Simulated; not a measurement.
## Run report: MoS, single-point calculation

The run: single-point calculation of MoS (P6₃/mmc, 4 atoms in the cell). Method and program: DFT r2SCAN+U, scalar-relativistic, plane waves, PAW, Ueff = 4.38 eV on Mo d.

The structure was built on a prototype by a generator; it need not be a known phase. The run did not end well. It belongs to a series of runs on one base structure; here: volume fm: 1.0 V/V0.

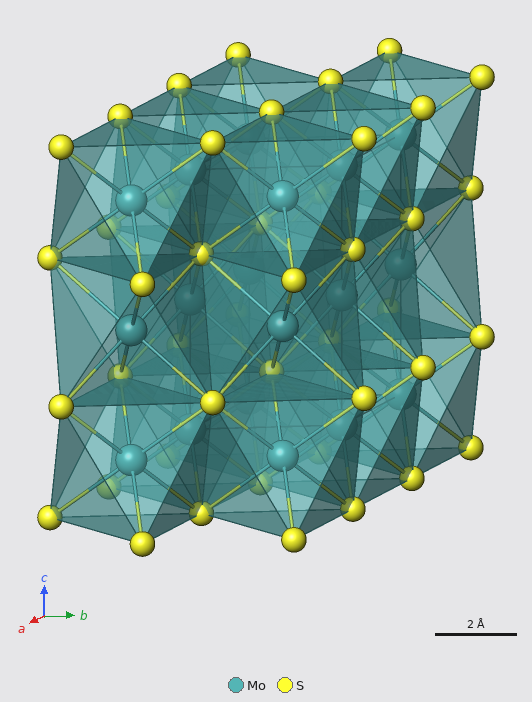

The structure as given in the input (polyhedral view of the cell of the calculation, repeated 2 × 1 × 1, seen slightly off an axis; polyhedra are completed across the faces of the cell). An atom can appear more than once, as a periodic image.

## Outcome

```json
{"quantity": "outcome", "value": "stopped at the time limit"}
{"quantity": "space group (tolerance 0.01 Å)", "value": "P6₃/mmc (194)"}
{"quantity": "hardware", "value": "1 thread of Intel Xeon @ 2.50GHz (Skylake/Cascade Lake), 189 GiB of memory available, shared host"}
{"quantity": "wall time", "value": "1.8 min"}
{"quantity": "peak memory", "value": "0.82 GiB"}
```

## Diagnosis

The run was cut off by its time limit, so the output is incomplete. The electronic state found may not be the lowest one.

## The input
```yaml
crystal:
  lattice:
    - [3.8118696859, 0.0, 0.0]
    - [-1.9059348429, 3.3011759839, 0.0]
    - [0.0, 0.0, 6.6429060378]
  atoms:
    - { symbol: Mo, position: [0.0, 0.0, 0.0], spin: 2.0 }
    - { symbol: Mo, position: [0.0, 0.0, 0.5], spin: 2.0 }
    - { symbol: S, position: [0.3333333333, 0.6666666667, 0.25] }
    - { symbol: S, position: [0.6666666667, 0.3333333333, 0.75] }
basis:
  ecutwfc: 500
kpoints:
  mp_grid: { grid: [12, 12, 6] }
hamiltonian:
  xc: r2scan
  hubbard: { sites: [{ species: Mo, l: d, u_eff: 4.38 }] }
scf:
  occupations: { method: gaussian, width: 0.1 }
output:
  forces: true
  stress: true
  eigenvalues: true
  populations: true
magnetization:
  spin_polarized: true
```

Command:
```bash
dft run input.yaml --threads 1 --pin off --max-ram 2560MiB --backend cpu --events-out ev --progress --plain --runs-dir out
```

## The program's output
```
Mo: projections on atomic orbitals take those of the free atom [Ar 3d10] 4s2 4p6 4d5 5s1, of charge +0.00 (hamiltonian.pseudopotentials.projection_atoms); the dataset's partial waves leave at most 6.0e-6 of an orbital's norm unspanned inside its sphere
S: projections on atomic orbitals take those of the free atom [Ne] 3s2 3p4, of charge +0.00 (hamiltonian.pseudopotentials.projection_atoms); the dataset's partial waves leave at most 1.6e-7 of an orbital's norm unspanned inside its sphere
Engine: dft, x86_64-unknown-linux-gnu
Pseudopotentials: kind: paw
Pseudopotential: Mo, paw, valence charge 14, recommended cutoff 500 eV (meta_gga), Mo.paw
Pseudopotential: S, paw, valence charge 6, recommended cutoff 500 eV (meta_gga), S.paw
Functional definition: r2SCAN
  parameter k0 = 0.174
  parameter k1 = 0.065
  parameter a1 = 4.9479
  exchange = r2scan_x(k0 = k0, k1 = k1, a1 = a1)
  correlation = r2scan_c
Crystal: 4 atoms, lattice volume = 83.592 Å³
Basis set: ecut = 500 eV, 2059 PW (Γ), exchange–correlation on 120×120×200 points (64 copies of the dense FFT grid, shifted against one another)
Bands: 27, of which v1, the nominal top of the filled ones, is band 20 counted from 1 (19 counted from 0)
Symmetry: 24 space group operations
Space group: P63/mmc (ITA 194), of the structure as read, at distance tolerance 4.4e-5 Å
Magnetic group: BNS 194.263 (UNI 1493), of the structure as read, at distance tolerance 4.4e-5 Å
k-points: 76 of 864
Non-local potential: Mo, projectors of the file, l = 0: 3, l = 1: 2, l = 2: 2, l = 3: 1
Non-local potential: S, projectors of the file, l = 0: 2, l = 1: 2, l = 2: 2
PAW form: soft (Blöchl's): semilocal exchange-correlation on the pseudo side does not see the compensation charge
PAW frozen core: Mo, regenerated for the run's functional (the file was generated under x = pbe(κ = 0.804, μ = 0.2195149727645171), c = pbe(β = 0.06672455060314922))
PAW frozen core: S, regenerated for the run's functional (the file was generated under x = pbe(κ = 0.804, μ = 0.2195149727645171), c = pbe(β = 0.06672455060314922))
PAW one-centre angular grid: Mo, 590 points (default); XC on 160 Gauss nodes
PAW one-centre angular grid: S, 302 points (default); XC on 160 Gauss nodes
Initial density: superposition of atomic densities (chi_scale 0.1, normalization cell)
Starting moments: Σ|m| = 4 μB on 2 of 4 sites
Initial wavefunctions: pseudopotential atomic-orbital guess
Functional: x = r2scan, c = r2scan; τ floored in thin density (d = 2e-4 eV/Å³)
SCF iter   1: F=—  HF=-11737.934805 eV  |F-HF|=—  |Δ(HF+E_count)|=         —  Δρ=4.69e-2 (↑3.56e-2 ↓4.69e-2)  dr2=4.31e0  dr2_τ=1.68e-1  dr2_m=7.77e-1  M=6.557 μB ∫|m|=6.593 μB  β_m=1.00  ethr=3.10e-3  ⟨swp⟩=5.1  Hψ=16355  notcnv=0
preconditioner: auto → Kerker (q_TF=auto, 2.413 Å⁻¹)  [metal: Δε(μ)=0.005 eV  Ē_g=8.029 eV  σ=0.100 eV  W_gap=0.03  n_scr=22 (ndim 8)  ℏωp=19.9 eV  f_vac=0.000  D(μ)=3.49/eV (n_scr^D=34)]
spin=Collinear: Kerker preconditioning applied to the charge; magnetization (m = ρ↑ − ρ↓) channel mixes plain (no charge-response kernel on spin).
SCF iter   2: F=—  HF=-11740.275655 eV  |F-HF|=—  |Δ(HF+E_count)|=    2.34e0  Δρ=2.77e-2 (↑1.47e-2 ↓2.77e-2)  dr2=1.56e0  dr2_τ=2.53e-2  dr2_m=1.76e-1  M=7.650 μB ∫|m|=7.790 μB  β_m=1.00  ethr=3.10e-3  ⟨swp⟩=2.3  Hψ=8658  notcnv=0  defer=142  κ⁻¹=1.0e0(r=1)
SCF iter   3: F=—  HF=-11740.853328 eV  |F-HF|=—  |Δ(HF+E_count)|=   5.78e-1  Δρ=1.10e-2 (↑9.15e-3 ↓1.10e-2)  dr2=1.45e-1  dr2_τ=1.56e-2  dr2_m=4.59e-2  M=8.000 μB ∫|m|=8.326 μB  β_m=1.00  ethr=3.10e-3  ⟨swp⟩=2.6  Hψ=7432  notcnv=0  defer=141  κ⁻¹=1.9e-2(r=2)
SCF iter   4: F=—  HF=-11741.291897 eV  |F-HF|=—  |Δ(HF+E_count)|=   4.39e-1  Δρ=5.72e-3 (↑5.72e-3 ↓3.81e-3)  dr2=4.28e-2  dr2_τ=2.09e-3  dr2_m=5.00e-3  M=8.000 μB ∫|m|=8.501 μB  β_m=1.00  ethr=3.62e-4  ⟨swp⟩=2.6  Hψ=7347  notcnv=0  defer=141  κ⁻¹=2.8e-3(r=3)
SCF iter   5: F=—  HF=-11741.523248 eV  |F-HF|=—  |Δ(HF+E_count)|=   2.31e-1  Δρ=1.43e-3 (↑1.43e-3 ↓1.17e-3)  dr2=2.85e-3  dr2_τ=3.35e-4  dr2_m=5.74e-4  M=8.000 μB ∫|m|=8.576 μB  β_m=1.20  ethr=1.07e-4  ⟨swp⟩=2.6  Hψ=8059  notcnv=0  defer=141
Mixer restart at iter 5: flushing history
spin-set hold released at iteration 5 (site moments contracting): the magnetisation degrees of freedom join the quasi-Newton model from the next iteration; the mixer history was flushed
SCF iter   6: F=—  HF=-11741.648523 eV  |F-HF|=—  |Δ(HF+E_count)|=   1.25e-1  Δρ=1.04e-3 (↑1.04e-3 ↓9.11e-4)  dr2=2.31e-3  dr2_τ=6.16e-5  dr2_m=2.16e-4  M=8.000 μB ∫|m|=8.641 μB  β_m=1.20  ethr=7.12e-6  ⟨swp⟩=2.1  Hψ=7067  notcnv=0  defer=140  κ⁻¹=1.0e0(r=1)
SCF iter   7: F=—  HF=-11741.777921 eV  |F-HF|=—  |Δ(HF+E_count)|=   1.29e-1  Δρ=6.72e-4 (↑5.38e-4 ↓6.72e-4)  dr2=1.70e-3  dr2_τ=1.13e-5  dr2_m=3.04e-5  M=8.000 μB ∫|m|=8.775 μB  β_m=1.20  ethr=5.78e-6  ⟨swp⟩=2.7  Hψ=8416  notcnv=0  defer=142  κ⁻¹=4.4e-3(r=2)
SCF iter   8: F=—  HF=-11741.778218 eV  |F-HF|=—  |Δ(HF+E_count)|=   2.97e-4  Δρ=4.19e-4 (↑3.72e-4 ↓4.19e-4)  dr2=8.08e-4  dr2_τ=4.59e-6  dr2_m=1.76e-6  M=8.000 μB ∫|m|=8.772 μB  β_m=1.20  ethr=4.25e-6  ⟨swp⟩=1.2  Hψ=4864  notcnv=0  defer=135  κ⁻¹=2.5e-3(r=3)
SCF iter   9: F=—  HF=-11741.778333 eV  |F-HF|=—  |Δ(HF+E_count)|=   1.16e-4  Δρ=1.84e-4 (↑1.84e-4 ↓1.80e-4)  dr2=1.34e-4  dr2_τ=1.59e-6  dr2_m=2.05e-6  M=8.000 μB ∫|m|=8.774 μB  β_m=1.20  ethr=2.02e-6  ⟨swp⟩=2.7  Hψ=6607  notcnv=0  defer=135  κ⁻¹=3.4e-4(r=4)
SCF iter  10: F=—  HF=-11741.778359 eV  |F-HF|=—  |Δ(HF+E_count)|=   2.61e-5  Δρ=1.24e-4 (↑1.18e-4 ↓1.24e-4)  dr2=4.95e-5  dr2_τ=6.83e-7  dr2_m=4.88e-7  M=8.000 μB ∫|m|=8.777 μB  β_m=1.20  ethr=3.35e-7  ⟨swp⟩=2.0  Hψ=5386  notcnv=0  defer=135  κ⁻¹=9.4e-5(r=5)
SCF iter  11: F=—  HF=-11741.778369 eV  |F-HF|=—  |Δ(HF+E_count)|=   9.85e-6  Δρ=5.80e-5 (↑5.54e-5 ↓5.80e-5)  dr2=9.73e-6  dr2_τ=1.47e-7  dr2_m=6.43e-7  M=8.000 μB ∫|m|=8.779 μB  β_m=1.20  ethr=1.24e-7  ⟨swp⟩=2.2  Hψ=5641  notcnv=0  defer=138  κ⁻¹=4.4e-5(r=6)
SCF iter  12: F=—  HF=-11741.778374 eV  |F-HF|=—  |Δ(HF+E_count)|=   4.60e-6  Δρ=2.82e-5 (↑2.38e-5 ↓2.82e-5)  dr2=1.81e-6  dr2_τ=4.41e-8  dr2_m=6.30e-8  M=8.000 μB ∫|m|=8.778 μB  β_m=1.20  ethr=2.43e-8  ⟨swp⟩=2.4  Hψ=6659  notcnv=0  defer=138  κ⁻¹=7.3e-6(r=7)
SCF iter  13: F=—  HF=-11741.778375 eV  |F-HF|=—  |Δ(HF+E_count)|=   1.33e-6  Δρ=1.77e-5 (↑1.77e-5 ↓1.77e-5)  dr2=8.45e-7  dr2_τ=1.62e-8  dr2_m=1.20e-9  M=8.000 μB ∫|m|=8.777 μB  β_m=1.20  ethr=4.52e-9  ⟨swp⟩=2.0  Hψ=5450  notcnv=0  defer=138  κ⁻¹=1.6e-6(r=8)
```

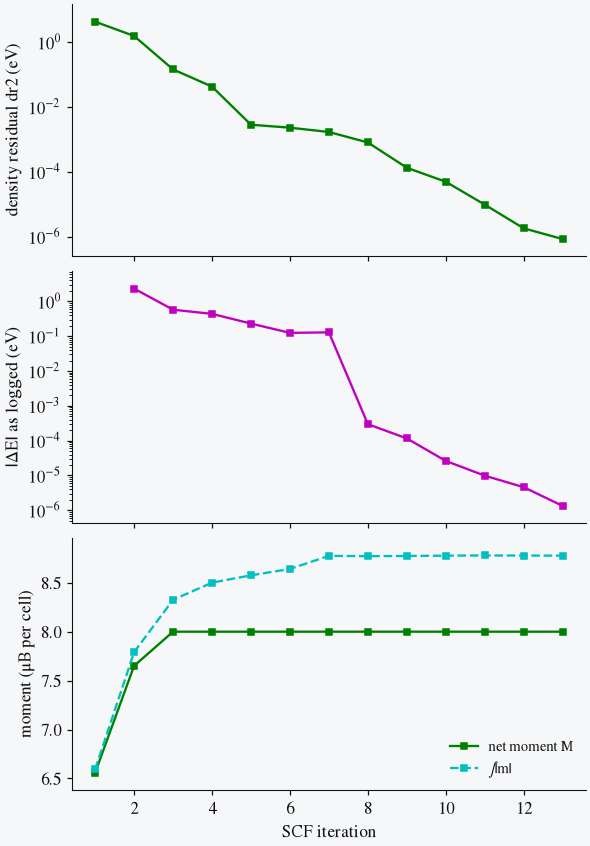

Convergence of the self-consistent field: density residual dr2, size of the energy change and magnetic moment against the SCF iteration. The run ended after 13 iterations. The net moment goes from 6.6 to 8.0 μB per cell.
